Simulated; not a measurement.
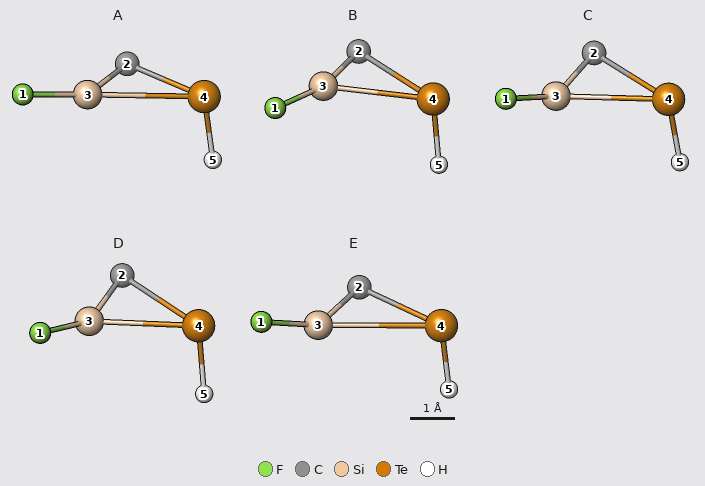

5 geometries from one relaxation of CHFSiTe, in shuffled order. The picture is a ball-and-stick view, seen from a free direction.



Theory: RKS PBE-D4/def2-SVP. Settings: force threshold 0.03 eV/Å; at most 250 steps.

Put them in the order of the run, from the start to the converged end.

Answer. A, E, C, D, B. They are steps 0, 1, 4, 6, 9, at +0.601 eV, +0.343 eV, +0.156 eV, +0.058 eV relative to the last. The energy falls by 0.601 eV in 8 accepted moves (9 points after the start). Largest force component: 2.4 eV/Å at the start, 0.03 eV/Å at the end. The line search rejected the trial step at point 3 of the run, counted from 0. F1 moves most after the best rigid fit: 0.51 Å. Largest moves by element: F 0.51 Å, C 0.39 Å, H 0.31 Å, Si 0.27 Å, Te 0.23 Å. Near-neighbour distances that change, for instance: C2–Te4 2.141 → 2.450 Å, Si3–Te4 2.684 → 2.525 Å, F1–Si3 1.710 → 1.633 Å, C2–Si3 1.722 → 1.760 Å. Among the angles between lasting bonds that change: F1–Si3–Te4 156.8° → 128.6°, F1–Si3–C2 145.9° → 164.1°, Si3–C2–Te4 87.3° → 71.6°. Cost: 15 s on 2 threads of Arm Neoverse V1, on a shared host.
